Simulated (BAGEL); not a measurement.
**C2H4NOS− (SMILES NC(=O)C[S-]) at 4 levels**

Wanted: a comparison of 4 runs (B3LYP/6-31G*, B3LYP/cc-pVDZ, PBE0/cc-pVDZ, RI-MP2/cc-pVDZ) of C2H4NOS−. 

The results are computed with BAGEL 1.2.2.

## 1. The structure to begin with

The species is C2H4NOS− (9 atoms), meant as a singlet with charge -1. As SMILES, `NC(=O)C[S-]`. Geometry: relaxed at GFN2-xTB. This is one conformer, not always the lowest.

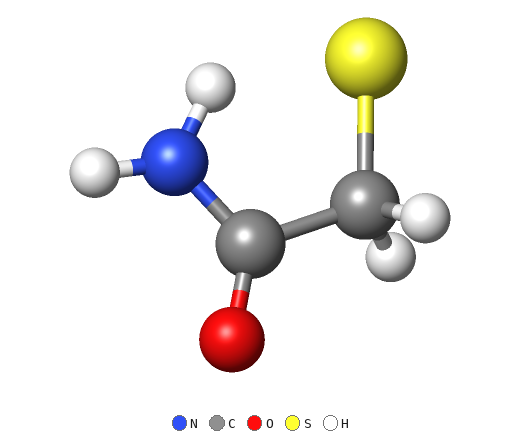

The structure, seen from a chosen angle (nitrogen blue, carbon grey, oxygen red, sulfur yellow, hydrogen white).

## 2. A single-point energy at B3LYP/6-31G(d) (density fitting with qzvpp-jkfit, spherical functions) (run 1)

input.json reads:

```json
{ "bagel": [

{
  "title": "molecule",
  "basis": "6-31gs.json",
  "df_basis": "qzvpp-jkfit",
  "angstrom": "true",
  "geometry": [
    { "atom": "N", "xyz": [   -0.161310,    1.030180,    0.803290 ] },
    { "atom": "C", "xyz": [    0.404580,   -0.158760,    0.588690 ] },
    { "atom": "O", "xyz": [    1.156080,   -0.731520,    1.371570 ] },
    { "atom": "C", "xyz": [    0.007360,   -0.740240,   -0.757880 ] },
    { "atom": "S", "xyz": [   -1.098920,    0.345630,   -1.695050 ] },
    { "atom": "H", "xyz": [    0.006810,    1.570090,    1.634110 ] },
    { "atom": "H", "xyz": [   -0.752250,    1.317510,   -0.016080 ] },
    { "atom": "H", "xyz": [   -0.481330,   -1.707290,   -0.590260 ] },
    { "atom": "H", "xyz": [    0.918970,   -0.925610,   -1.338390 ] }
  ]
},
{
  "title": "ks",
  "xc_func": "b3lyp",
  "charge": -1
},
{
  "title": "print",
  "file": "orbitals.molden",
  "orbitals": "true"
}

]}
```

The basis set 6-31G* is read from a file made from the Basis Set Exchange's data (not shown).

Command:

```bash
$ BAGEL_NUM_THREADS=1 BAGEL input.json > input.out
```

Output:

```text
* using 1 threads per process

  ===============================================================
  ===============================================================

  *** Geometry ***

  { "atom" : "N", "xyz" : [     -0.304832,      1.946758,      1.517998 ] },
  { "atom" : "C", "xyz" : [      0.764545,     -0.300013,      1.112463 ] },
  { "atom" : "O", "xyz" : [      2.184675,     -1.382372,      2.591892 ] },
  { "atom" : "C", "xyz" : [      0.013908,     -1.398851,     -1.432186 ] },
  { "atom" : "S", "xyz" : [     -2.076658,      0.653146,     -3.203180 ] },
  { "atom" : "H", "xyz" : [      0.012869,      2.967040,      3.088020 ] },
  { "atom" : "H", "xyz" : [     -1.421546,      2.489733,     -0.030387 ] },
  { "atom" : "H", "xyz" : [     -0.909582,     -3.226311,     -1.115430 ] },
  { "atom" : "H", "xyz" : [      1.736602,     -1.749149,     -2.529191 ] },

  Number of auxiliary basis functions:      504

  Since a DF basis is specified, we compute 2- and 3-index integrals:
    o Being stored without compression. Storage requirement is 0.027 GB

  Number of basis functions:       82
  Number of electrons      :       47

    * METHOD: MOLECULE                             0.28

  *** Kohn-Sham DFT ***

    * Removing 17855 points whose weight is below 1.00e-10
    * Grid points: 116299

  === Nuclear Repulsion ===
   212.5148690745

       - DIIS with orbital gradients will be used.

  === KS iteration (b3lyp / 6-31gs.json) ===
      0       -575.73210234          0.14227200           0.41
      1       -574.99926075          0.13827027           0.40
      2       -543.75155504          0.27524546           0.41
      3       -595.37444478          0.13381466           0.41
      4       -596.90990264          0.11356462           0.42
      5       -605.61072962          0.04180076           0.41
      6       -606.67646306          0.01830485           0.41
      7       -606.68898286          0.01631515           0.42
      8       -606.81641838          0.00262985           0.41
      9       -606.82028819          0.00099723           0.42
     10       -606.82067485          0.00033829           0.42
     11       -606.82073966          0.00002497           0.41
     12       -606.82073999          0.00001342           0.41
     13       -606.82074008          0.00000451           0.41
     14       -606.82074009          0.00000159           0.41
     15       -606.82074009          0.00000052           0.42
     16       -606.82074009          0.00000023           0.42
     17       -606.82074009          0.00000012           0.42
     18       -606.82074009          0.00000003           0.42
     19       -606.82074009          0.00000002           0.42
     20       -606.82074009          0.00000001           0.41
    * SCF iteration converged.

    * Permanent dipole moment:
           (   -0.456124,    -0.328451,    -1.182562) a.u.

    * METHOD: KS                                   9.24

    * METHOD: PRINT                                0.01

  ===============================================================
```

It took 9.9 s on 1 thread of Arm Neoverse V2, shared host; peak memory 0.46 GiB.

## 3. The energy at B3LYP/cc-pVDZ (density fitting with qzvpp-jkfit) (run 2)

input.json reads:

```json
{ "bagel" : [

{
  "title" : "molecule",
  "basis" : "cc-pvdz.json",
  "df_basis" : "qzvpp-jkfit",
  "angstrom" : "true",
  "geometry" : [
    { "atom" : "N", "xyz" : [      -0.161310,       1.030180,       0.803290 ] },
    { "atom" : "C", "xyz" : [       0.404580,      -0.158760,       0.588690 ] },
    { "atom" : "O", "xyz" : [       1.156080,      -0.731520,       1.371570 ] },
    { "atom" : "C", "xyz" : [       0.007360,      -0.740240,      -0.757880 ] },
    { "atom" : "S", "xyz" : [      -1.098920,       0.345630,      -1.695050 ] },
    { "atom" : "H", "xyz" : [       0.006810,       1.570090,       1.634110 ] },
    { "atom" : "H", "xyz" : [      -0.752250,       1.317510,      -0.016080 ] },
    { "atom" : "H", "xyz" : [      -0.481330,      -1.707290,      -0.590260 ] },
    { "atom" : "H", "xyz" : [       0.918970,      -0.925610,      -1.338390 ] }
  ]
},

{ "title" : "ks", "xc_func" : "b3lyp", "charge" : -1 },

{ "title" : "print", "file" : "orbitals.molden", "orbitals" : "true" }

]}
```

The basis set cc-pVDZ is read from a file made from the Basis Set Exchange's data (not shown).

Command:

```bash
$ BAGEL_NUM_THREADS=1 BAGEL input.json > input.out
```

Output:

```text
* using 1 threads per process

  ===============================================================
  ===============================================================

  *** Geometry ***

  { "atom" : "N", "xyz" : [     -0.304832,      1.946758,      1.517998 ] },
  { "atom" : "C", "xyz" : [      0.764545,     -0.300013,      1.112463 ] },
  { "atom" : "O", "xyz" : [      2.184675,     -1.382372,      2.591892 ] },
  { "atom" : "C", "xyz" : [      0.013908,     -1.398851,     -1.432186 ] },
  { "atom" : "S", "xyz" : [     -2.076658,      0.653146,     -3.203180 ] },
  { "atom" : "H", "xyz" : [      0.012869,      2.967040,      3.088020 ] },
  { "atom" : "H", "xyz" : [     -1.421546,      2.489733,     -0.030387 ] },
  { "atom" : "H", "xyz" : [     -0.909582,     -3.226311,     -1.115430 ] },
  { "atom" : "H", "xyz" : [      1.736602,     -1.749149,     -2.529191 ] },

  Number of auxiliary basis functions:      504

  Since a DF basis is specified, we compute 2- and 3-index integrals:
    o Being stored without compression. Storage requirement is 0.036 GB

  Number of basis functions:       94
  Number of electrons      :       47

    * METHOD: MOLECULE                             0.29

  *** Kohn-Sham DFT ***

    * Removing 17855 points whose weight is below 1.00e-10
    * Grid points: 116299

  === Nuclear Repulsion ===
   212.5148690745

       - DIIS with orbital gradients will be used.

  === KS iteration (b3lyp / cc-pvdz.json) ===
      0       -575.84558066          0.10928406           0.50
      1       -572.16035687          0.16287433           0.49
      2       -557.22799031          0.20886854           0.49
      3       -599.36736806          0.10179124           0.50
      4       -599.62571036          0.07752693           0.49
      5       -605.36863512          0.04073835           0.50
[... 14 lines of this table left out ...]
     20       -606.86070724          0.00000001           0.51
     21       -606.86070724          0.00000001           0.51
    * SCF iteration converged.

    * Permanent dipole moment:
           (   -0.364295,    -0.374023,    -1.063759) a.u.

    * METHOD: KS                                  11.77

    * METHOD: PRINT                                0.02

  ===============================================================
```

Wall time 12 s (1 thread of Arm Neoverse V2, shared host); peak memory 0.51 GiB.

Run 3 isn't shown in full; the table further down has it.

## 4. The energy at RI-MP2/cc-pVDZ (density fitting with qzvpp-jkfit) (run 4)

input.json reads:

```json
{ "bagel": [

{
  "title": "molecule",
  "basis": "cc-pvdz.json",
  "df_basis": "qzvpp-jkfit",
  "angstrom": "true",
  "geometry": [
    { "atom": "N", "xyz": [      -0.161310,       1.030180,       0.803290 ] },
    { "atom": "C", "xyz": [       0.404580,      -0.158760,       0.588690 ] },
    { "atom": "O", "xyz": [       1.156080,      -0.731520,       1.371570 ] },
    { "atom": "C", "xyz": [       0.007360,      -0.740240,      -0.757880 ] },
    { "atom": "S", "xyz": [      -1.098920,       0.345630,      -1.695050 ] },
    { "atom": "H", "xyz": [       0.006810,       1.570090,       1.634110 ] },
    { "atom": "H", "xyz": [      -0.752250,       1.317510,      -0.016080 ] },
    { "atom": "H", "xyz": [      -0.481330,      -1.707290,      -0.590260 ] },
    { "atom": "H", "xyz": [       0.918970,      -0.925610,      -1.338390 ] }
  ]
},

{ "title": "hf", "charge": -1 },

{ "title": "mp2", "charge": -1, "ncore": 9 }

]}
```

The basis set cc-pVDZ is read from a file made from the Basis Set Exchange's data (not shown).

Command:

```bash
$ BAGEL_NUM_THREADS=1 BAGEL input.json > input.out
```

Output:

```text
* using 1 threads per process

  ===============================================================
  ===============================================================

  *** Geometry ***

  { "atom" : "N", "xyz" : [     -0.304832,      1.946758,      1.517998 ] },
  { "atom" : "C", "xyz" : [      0.764545,     -0.300013,      1.112463 ] },
  { "atom" : "O", "xyz" : [      2.184675,     -1.382372,      2.591892 ] },
[... 5 lines of this table left out ...]
  { "atom" : "H", "xyz" : [      1.736602,     -1.749149,     -2.529191 ] },

  Number of auxiliary basis functions:      504

  Since a DF basis is specified, we compute 2- and 3-index integrals:
    o Being stored without compression. Storage requirement is 0.036 GB

  Number of basis functions:       94
  Number of electrons      :       47

    * METHOD: MOLECULE                             0.29

  *** RHF ***

  === Nuclear Repulsion ===
   212.5148690745

      * DIIS with orbital gradients will be used.

  === RHF iteration (cc-pvdz.json) ===
      0       -604.68671858          0.01467089           0.11
      1       -604.87936802          0.00887645           0.10
      2       -604.94516386          0.00167946           0.10
[... 12 lines of this table left out ...]
     15       -604.94814330          0.00000000           0.10
    * SCF iteration converged.

    * Permanent dipole moment:
           (   -0.342173,    -0.420716,    -1.067962) a.u.

    * METHOD: HF                                   1.87

  *** RHF ***

  === Nuclear Repulsion ===
   212.5148690745

      * DIIS with orbital gradients will be used.

  === RHF iteration (cc-pvdz.json) ===
      0       -604.94814330          0.00000000           0.10
    * SCF iteration converged.

    * Permanent dipole moment:
           (   -0.342172,    -0.420716,    -1.067962) a.u.

  === DF-MP2 calculation ===

    * freezing 9 orbitals
    * 3-index integral transformation done
    * assembly done

      MP2 correlation energy:   -0.7538754816      0.08

      MP2 total energy:       -605.7020187831

    * METHOD: MP2                                  0.30

  ===============================================================
```

Wall time 2.6 s (1 thread of Arm Neoverse V2, shared host).

## 5. Overview of the runs

```
run                                                                 level  frozen core orbitals  energy (Eh)  HOMO energy (eV)  LUMO energy (eV)  HOMO–LUMO gap (eV)  wall time
  1  B3LYP/6-31G* (density fitting with qzvpp-jkfit, spherical functions)                     –  -606.820740              0.36              5.88                5.52      9.9 s
  2                      B3LYP/cc-pVDZ (density fitting with qzvpp-jkfit)                     –  -606.860707              0.54              5.91                5.36       12 s
  3                       PBE0/cc-pVDZ (density fitting with qzvpp-jkfit)                     –  -606.479981              0.21              6.11                5.90       11 s
  4                     RI-MP2/cc-pVDZ (density fitting with qzvpp-jkfit)                     9  -605.702019                 –                 –                   –      2.6 s
```

## 6. Summary of results

```
                                          quantity          value
                               run 4: total energy  -605.70202 Eh
run 4: correlation energy (9 core orbitals frozen)     -753.9 mEh
```

**Reading.** Over runs 1, 2, 3 the HOMO–LUMO gap runs from 5.36 eV (B3LYP/cc-pVDZ) to 5.90 eV (PBE0/cc-pVDZ). The empty levels of an anion lie above zero and hang on the basis. Totals of different functionals can't be ranked against each other. In runs 1, 2, 3 the HOMO lies above zero, from self-interaction, a short basis or an electron that isn't bound. All runs together took 36 s, the longest 12 s.
